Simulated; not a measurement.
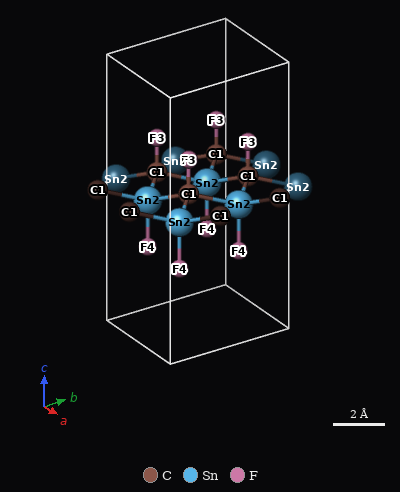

The structure (ball-and-stick view of the 2 × 2 repeat of the cell, with the vacuum cut short, seen slightly off an axis; neighbours outside the cell are drawn fainter; atoms are numbered from 1 in the order of the input). An atom can appear more than once, as a periodic image. Near neighbours in the periodic cell (some may lie outside the picture): C has 1 F at 1.42 Å and 3 Sn at 2.21 Å; Sn has 3 C at 2.21 Å and 1 F at 1.90 Å; F has 1 C at 1.42 Å; F has 1 Sn at 1.90 Å.

# Single-point calculation of SnCF2 (part 1 of 2)

System: SnCF2 (slab, 4 atoms in the cell).
Method: DFT, HSE06, plane waves, PAW, no spin polarisation (unnamed code).

The geometry comes from this level: r2SCAN. Figures and captions count atoms from 1; the log counts them from 0 in places.

Input:
```yaml
crystal:
  lattice:
    - [3.6732238623, 0.0, 0.0]
    - [-1.8366119311, 3.1811051786, 0.0]
    - [0.0, 0.0, 31.156933336]
  atoms:
    - { symbol: C, position: [0.3333333333, 0.6666666667, 0.3301183521] }
    - { symbol: Sn, position: [0.6666666667, 0.3333333333, 0.31034836] }
    - { symbol: F, position: [0.3333333333, 0.6666666667, 0.3756160727] }
    - { symbol: F, position: [0.6666666667, 0.3333333333, 0.2492246693] }
  periodic: [true, true, false]
kpoints:
  mp_grid: { grid: [6, 6, 1] }
hamiltonian:
  xc: hse06
scf:
  occupations: { method: fixed }
  n_extra_bands: 5
output:
  forces: true
  stress: true
  eigenvalues: true
  write_density: true
  write_potential: true
  elf: true
  volumetric_format: npy
```

Machine: 4 threads of Arm Neoverse V1, 24 GiB of memory available, shared host.

Launch command:
```bash
dft run input.yaml --threads 4 --pin off --max-ram 4608MiB --backend cpu --events-out ev --progress --plain --runs-dir out
```

What the program printed:
```
Warning: output.stress: scf.convergence.dr2_threshold = 1e-7 eV (the SCF's general default) is looser than the 4e-10 eV advised for a printed stress (1e-10 eV for each atom of the cell: 4). What an SCF threshold leaves in a stress goes as its square root, and in the free energy as the threshold itself, and one threshold admits the most on a small cell: of the crystals measured, under no hybrid functional and no lock of the moments, on runs that ended without the residual-converged pass, on stresses that held no estimate of that error, the worst erred by over 100 MPa in a component at 1e-7 eV an atom and by under 5 at 1e-10. Set scf.convergence.dr2_threshold to 4e-10 eV or tighter. The threshold is an SCF's pass mark: one that does not reach it within its budget of iterations ends unconverged, or closes short of it on a stop that the run arms, and scf.convergence.dr2_threshold's page says what that costs each kind of run
Warning: output.stress: scf.exx.energy_threshold = 1e-6 eV is looser than the 4e-8 eV advised for a stress under a hybrid functional (1e-8 eV for each atom of the cell: 4). Every SCF of the exchange loop can meet its threshold on dr2 while the loop round them stops early: no threshold on dr2 bounds what that leaves in the stress. Set scf.exx.energy_threshold to 4e-8 eV or tighter. The threshold is the loop's pass mark: a loop that does not reach it within its budget of cycles ends unconverged, and scf.exx.energy_threshold's page has the law
scf.n_extra_bands = 5 over 16 filled bands (N_el = 32.0): the run solves 21 bands
Engine: dft, aarch64-unknown-linux-gnu
Pseudopotentials: kind: paw
Pseudopotential: C, paw, valence charge 4, recommended cutoff 420 eV (normal), C.paw
Pseudopotential: Sn, paw, valence charge 14, recommended cutoff 420 eV (normal), Sn.paw
Pseudopotential: F, paw, valence charge 7, recommended cutoff 420 eV (normal), F.paw
Functional definition: HSE06
  parameter a = 0.25
  parameter omega = 0.11/bohr
  exchange = pbe_x - a*pbe_x_sr(omega) + a*exact_x_sr(omega)
  correlation = pbe_c
davidson cushion auto → on  (no smearing: the cushion is to keep the highest requested band from converging to the state above it; pin scf.eigensolver.cushion to override)
Crystal: 4 atoms, lattice volume = 364.066 Å³
Basis set: ecut = 420 eV, 7101 PW (Γ), exchange–correlation on 50×50×432 points (8 copies of the dense FFT grid, shifted against one another)
Bands: 21, of which v1, the nominal top of the filled ones, is band 16 counted from 1 (15 counted from 0)
Symmetry: 6 space group operations
Space group: P3m1 (ITA 156), of the structure as read, at distance tolerance 7.1e-5 Å
k-points: 7 of 36 (time reversal used)
Non-local potential: C, projectors of the file, l = 0: 2, l = 1: 2, l = 2: 1
Non-local potential: Sn, projectors of the file, l = 0: 2, l = 1: 2, l = 2: 2, l = 3: 2
Non-local potential: F, projectors of the file, l = 0: 2, l = 1: 2, l = 2: 1
PAW form: soft (Blöchl's): semilocal exchange-correlation on the pseudo side does not see the compensation charge
PAW frozen core: C, regenerated for the run's functional, and the local potential with it (the file was generated under x = pbe(κ = 0.804, μ = 0.2195149727645171), c = pbe(β = 0.06672455060314922))
PAW frozen core: Sn, regenerated for the run's functional, and the local potential with it (the file was generated under x = pbe(κ = 0.804, μ = 0.2195149727645171), c = pbe(β = 0.06672455060314922))
PAW frozen core: F, regenerated for the run's functional, and the local potential with it (the file was generated under x = pbe(κ = 0.804, μ = 0.2195149727645171), c = pbe(β = 0.06672455060314922))
PAW one-centre angular grid: C, 110 points (default); XC on 64 Gauss nodes
PAW one-centre angular grid: Sn, 590 points (default); XC on 64 Gauss nodes
PAW one-centre angular grid: F, 110 points (default); XC on 64 Gauss nodes
Initial density: superposition of atomic densities (neutral atoms: chi_scale 0, normalization atom), corrected by the library's trained network
Initial wavefunctions: pseudopotential atomic-orbital guess
Functional: x = pbe(κ = 0.804, μ = 0.2195149727645171), c = pbe(β = 0.06672455060314922), warm-up for x = pbe(κ = 0.804, μ = 0.2195149727645171) + 0.25 (exact − pbe) at short range (hse, ω = 0.20786987370883472 Å⁻¹), c = pbe(β = 0.06672455060314922); HSE06 as pw.x's `hse` composes it (authors' and Libxc's form: `xc: wpbeh`)
SCF iter   1: F=—  HF=-7889.230016 eV  |F-HF|=—  |Δ(HF+E_count)|=         —  Δρ=4.58e-3  dr2=2.02e-1  ethr=1.77e-3  ⟨swp⟩=17.1  Hψ=881  notcnv=1  reapply=1
preconditioner: auto → none  [insulator: Δε(μ)=1.229 eV  Ē_g=16.929 eV  n_scr=18 (ndim 8)  ℏωp=10.7 eV  f_vac=0.800]
SCF iter   2: F=—  HF=-7889.265504 eV  |F-HF|=—  |Δ(HF+E_count)|=   3.55e-2  Δρ=7.76e-3  dr2=3.91e-1  ethr=6.32e-4  ⟨swp⟩=5.1  Hψ=482  notcnv=0
SCF iter   3: F=—  HF=-7889.194322 eV  |F-HF|=—  |Δ(HF+E_count)|=   7.12e-2  Δρ=2.43e-3  dr2=2.55e-2  ethr=6.32e-4  ⟨swp⟩=4.0  Hψ=378  notcnv=0
iter 4 solved again at ethr=1.83e-6 eV; its pass at ethr=7.97e-5 eV (dr2=5.84e-4 eV) is discarded
SCF iter   4: F=—  HF=-7889.191145 eV  |F-HF|=—  |Δ(HF+E_count)|=   3.18e-3  Δρ=4.38e-4  dr2=5.87e-4  ethr=1.83e-6  ⟨swp⟩=4.9  Hψ=866  notcnv=0
SCF iter   5: F=-7889.191121 eV  HF=-7889.191104 eV  |F-HF|=1.74e-5  |Δ(HF+E_count)|=   4.07e-5  Δρ=1.65e-4  dr2=5.44e-5  ethr=1.83e-6  ⟨swp⟩=4.6  Hψ=414  notcnv=0  defer=3
SCF 1 stopped early in 5 iterations: F = -7889.191121 eV  dr2 = 5.44e-5
  greatest PAW one-centre occupation: 0.992 electrons in one spin orbital (limit 2), on the Sn atom at site 1 (counted from 0), in its partial waves of l = 2
Initial density: handed on by an earlier stage of this run
Initial wavefunctions: those handed on with the density
Functional: x = pbe(κ = 0.804, μ = 0.2195149727645171) + 0.25 (exact − pbe) at short range (hse, ω = 0.20786987370883472 Å⁻¹), c = pbe(β = 0.06672455060314922); HSE06 as pw.x's `hse` composes it (authors' and Libxc's form: `xc: wpbeh`)
Exchange kernel: α = 0.2500, screened, ω = 0.2079 Å⁻¹, Wigner–Seitz truncation, v(0) = 1046.4423 eV·Å³, q-mesh 6×6×1, nearest image of the exchange supercell L = 22.04 Å, pair-density grid 20×20×150, without the augmentation charges, whose exchange is taken in its separable form by FFT convolution over the k-point mesh (sized by the pseudopotential files, 24×24×216 at the most), smooth part of the exact exchange by density-matrix convolution
Frozen-core exchange: fock
SCF iter   1: F=—  HF=-7892.766960 eV  |F-HF|=—  |Δ(HF+E_count)|=         —  Δρ=4.32e-3  dr2=7.68e-2  ethr=1.70e-6  ⟨swp⟩=16.1  Hψ=922  notcnv=2
preconditioner: auto → none  [insulator: Δε(μ)=2.142 eV  Ē_g=18.682 eV  n_scr=18 (ndim 8)  ℏωp=10.3 eV  f_vac=0.803]
SCF iter   2: F=—  HF=-7892.748554 eV  |F-HF|=—  |Δ(HF+E_count)|=   1.84e-2  Δρ=3.08e-3  dr2=2.49e-2  ethr=1.70e-6  ⟨swp⟩=7.3  Hψ=731  notcnv=0  defer=3
SCF iter   3: F=—  HF=-7892.743605 eV  |F-HF|=—  |Δ(HF+E_count)|=   4.95e-3  Δρ=9.00e-4  dr2=2.63e-3  ethr=1.70e-6  ⟨swp⟩=5.3  Hψ=590  notcnv=0  defer=1
SCF iter   4: F=—  HF=-7892.755400 eV  |F-HF|=—  |Δ(HF+E_count)|=   1.18e-2  Δρ=5.70e-4  dr2=9.20e-4  ethr=1.70e-6  ⟨swp⟩=5.6  Hψ=613  notcnv=0  defer=2
SCF iter   5: F=—  HF=-7892.755137 eV  |F-HF|=—  |Δ(HF+E_count)|=   2.63e-4  Δρ=1.40e-4  dr2=5.89e-5  ethr=1.70e-6  ⟨swp⟩=4.6  Hψ=398  notcnv=0  defer=2
SCF iter   6: F=—  HF=-7892.755252 eV  |F-HF|=—  |Δ(HF+E_count)|=   1.16e-4  Δρ=7.01e-5  dr2=1.13e-5  ethr=1.36e-7  ⟨swp⟩=6.0  Hψ=494  notcnv=0  defer=4
SCF iter   7: F=-7892.755253 eV  HF=-7892.755251 eV  |F-HF|=1.48e-6  |Δ(HF+E_count)|=   1.25e-6  Δρ=1.81e-5  dr2=1.85e-6  ethr=3.12e-8  ⟨swp⟩=4.6  Hψ=379  notcnv=0  defer=10
SCF 2 stopped early in 7 iterations: F = -7892.755253 eV  dr2 = 1.85e-6
  Residual-converged pass: ⟨swp⟩=5.7  Hψ=573  notcnv=0  max |occ|·‖R‖ = 6.3e-6 eV (tolerance 6.7e-6 eV)  dr2=1.79e-6  dr2_onsite=1.57e-7  max |Δocc| = 0.0e0
hybrid outer 1: dexx = +1.339e-2 eV, tail = 4.54e-5 eV
Exchange kernel: α = 0.2500, screened, ω = 0.2079 Å⁻¹, Wigner–Seitz truncation, v(0) = 1046.4423 eV·Å³, q-mesh 6×6×1, nearest image of the exchange supercell L = 22.04 Å, pair-density grid 20×20×150, without the augmentation charges, whose exchange is taken in its separable form by FFT convolution over the k-point mesh (sized by the pseudopotential files, 24×24×216 at the most), smooth part of the exact exchange by density-matrix convolution
Frozen-core exchange: fock
SCF iter   1: F=—  HF=-7892.755368 eV  |F-HF|=—  |Δ(HF+E_count)|=         —  Δρ=3.01e-5  dr2=1.03e-6  ethr=7.09e-7  ⟨swp⟩=5.6  Hψ=389  notcnv=0
preconditioner: auto → none  [insulator: Δε(μ)=2.184 eV  Ē_g=18.614 eV  n_scr=18 (ndim 8)  ℏωp=10.3 eV  f_vac=0.805]
SCF iter   2: F=—  HF=-7892.755369 eV  |F-HF|=—  |Δ(HF+E_count)|=   1.13e-6  Δρ=1.30e-5  dr2=2.24e-7  ethr=2.95e-9  ⟨swp⟩=6.3  Hψ=632  notcnv=0  defer=12
SCF iter   3: F=—  HF=-7892.755369 eV  |F-HF|=—  |Δ(HF+E_count)|=   1.04e-7  Δρ=6.00e-6  dr2=4.10e-8  ethr=5.70e-10  ⟨swp⟩=5.0  Hψ=393  notcnv=0  defer=14
SCF iter   4: F=—  HF=-7892.755370 eV  |F-HF|=—  |Δ(HF+E_count)|=   2.19e-7  Δρ=2.88e-6  dr2=1.79e-8  ethr=9.60e-11  ⟨swp⟩=7.1  Hψ=568  notcnv=0  defer=11
SCF iter   5: F=-7892.755370 eV  HF=-7892.755370 eV  |F-HF|=3.74e-10  |Δ(HF+E_count)|=   2.76e-9  Δρ=5.32e-7  dr2=1.10e-9  ethr=5.38e-11  ⟨swp⟩=6.3  Hψ=495  notcnv=0  defer=11
SCF 3 converged in 5 iterations: F = -7892.755370 eV  dr2 = 1.10e-9
  Residual-converged pass: ⟨swp⟩=5.0  Hψ=481  notcnv=0  max |occ|·‖R‖ = 5.6e-7 eV (tolerance 6.3e-7 eV)  dr2=1.21e-9  dr2_onsite=8.79e-11  max |Δocc| = 0.0e0
hybrid outer 2: dexx = +6.135e-7 eV, tail = 1.90e-8 eV, Δε = 3.51e-3 eV (about 1.03e-4 eV left of the loop's levels), ΔF = 2.55e-2 eV/Å (tail 3.35e-3)
Exchange kernel: α = 0.2500, screened, ω = 0.2079 Å⁻¹, Wigner–Seitz truncation, v(0) = 1046.4423 eV·Å³, q-mesh 6×6×1, nearest image of the exchange supercell L = 22.04 Å, pair-density grid 20×20×150, without the augmentation charges, whose exchange is taken in its separable form by FFT convolution over the k-point mesh (sized by the pseudopotential files, 24×24×216 at the most), smooth part of the exact exchange by density-matrix convolution
Frozen-core exchange: fock
SCF iter   1: F=—  HF=-7892.755370 eV  |F-HF|=—  |Δ(HF+E_count)|=         —  Δρ=9.41e-7  dr2=2.47e-9  ethr=2.96e-10  ⟨swp⟩=5.4  Hψ=401  notcnv=0
preconditioner: auto → none  [insulator: Δε(μ)=2.184 eV  Ē_g=18.615 eV  n_scr=18 (ndim 8)  ℏωp=10.3 eV  f_vac=0.805]
SCF iter   2: F=-7892.755370 eV  HF=-7892.755370 eV  |F-HF|=6.64e-11  |Δ(HF+E_count)|=  7.36e-10  Δρ=2.76e-7  dr2=1.33e-10  ethr=7.47e-12  ⟨swp⟩=6.4  Hψ=524  notcnv=0  defer=13
SCF 4 converged in 2 iterations: F = -7892.755370 eV  dr2 = 1.33e-10
  Residual-converged pass: ⟨swp⟩=4.3  Hψ=469  notcnv=0  max |occ|·‖R‖ = 3.2e-7 eV (tolerance 3.3e-7 eV)  dr2=1.37e-10  dr2_onsite=1.50e-11  max |Δocc| = 0.0e0
```

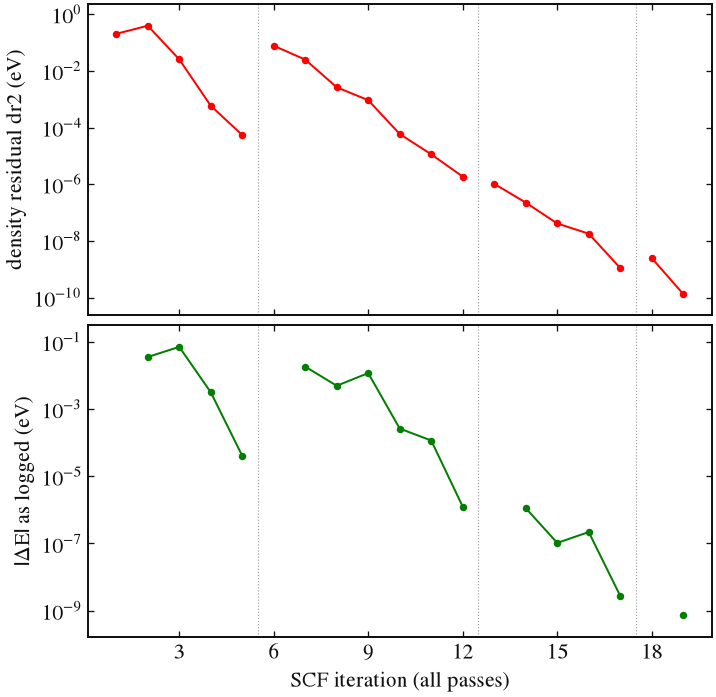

Convergence of the self-consistent field: density residual dr2 and size of the energy change against the SCF iteration. The run starts with a semilocal functional; after that each stretch between dotted lines is one SCF of the hybrid functional between two exact rebuilds of the exchange operator by the outer loop. Early passes are stopped at a loose threshold. The passes take 5, 7, 5 and 2 iterations.

Cost: the HSE06 single point behind this (4 atoms in its input) took 89 s on 4 threads of Arm Neoverse V1. The machine was shared, so the time is rough. The unnamed code was a development build.
